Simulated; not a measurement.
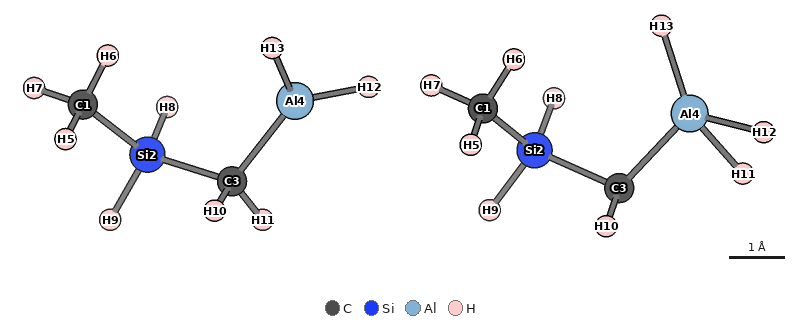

Two geometries of C$_{2}$H$_{9}$AlSi, drawn at one scale. One is the start of a relaxation, the other its converged end. Style: ball-and-stick. Shown at a tilt.

Computed with RKS PBE0/def2-SVP. (no spin polarisation; force threshold 0.02 eV/Å; at most 50 steps)

Which one is relaxed?

The left one is the relaxed one. The run was meant to prepare an end point of a later path (hydrogen shift) calculation, from a guessed geometry; whether the relaxed structure still is that end point isn't judged here. The atom that moves furthest after the best rigid fit is H11 (1.79 Å). Largest moves by element: H 1.79 Å, C 0.42 Å, Al 0.32 Å, Si 0.26 Å. Near-neighbour distances that change, for instance: C3–H11 2.309 → 1.105 Å, Al4–H11 1.540 → 2.542 Å, Al4–H13 1.712 → 1.595 Å, C1–Si2 1.813 → 1.882 Å. New bonds form, among them: C3–H11 (2.31 → 1.10 Å). Bonds break, among them: Al4–H11 (1.54 → 2.54 Å). Among the angles between lasting bonds that change: H8–Si2–H9 111.9° → 106.8°, C3–Al4–H13 115.4° → 120.0°, C3–Al4–H12 123.4° → 120.5°. Among other motions, groups turn about C3–Al4 by about 75°. The energy falls by 125.9 kcal/mol in 29 accepted moves (32 points after the start). Largest force component: 5.2 eV/Å at the start, 0.016 eV/Å at the end. The line search rejected the trial steps at points 18, 19, 28 of the run, counted from 0. The forces were under the threshold at step 20 (counted from 0), but the run went on from there. The run took 74 s on 2 threads of AMD EPYC 7B13 (Zen 3) (shared host), peak memory 0.26 GiB.
